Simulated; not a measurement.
# Bands of SbI₃ monolayer along high-symmetry lines in an electric field

SbI₃ monolayer, a = 7.227 Å in the plane. Calculated with the PBEsol functional (a plane-wave cutoff of 420 eV and 12 × 12 × 1 k-points). The field stands at right angles to the layer. Each panel has its zero at its own valence-band top.

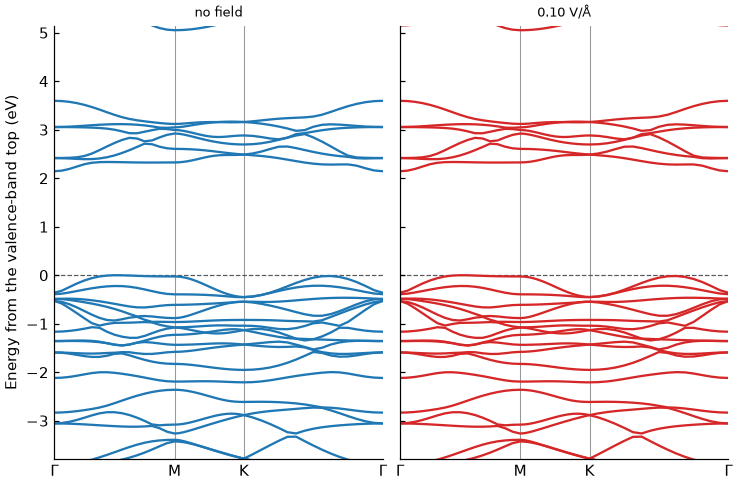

```
   field  gap on the path (eV)  smallest vertical gap (eV)                                     valence top  conduction bottom
no field                  2.14                        2.30  between Γ and M (about 50 % of the way from Γ)                  Γ
0.10 V/Å                  2.14                        2.30  between Γ and M (about 50 % of the way from Γ)                  Γ
```

The gap on this path changes by less than 0.01 eV. PBEsol as a rule gives too small a gap, so the measured one is probably larger. Spin–orbit coupling is left out.

Measured cost of the runs behind these results (PBEsol-D3(BJ), SbI3, 8 atoms, k-mesh 12×12×1, cutoff 420 eV), all on 4 threads of Arm Neoverse V2, shared host:

| run | wall time |
| --- | --- |
| SCF, bands and DOS | 1.7 min |
| SCF and bands | 95 s |
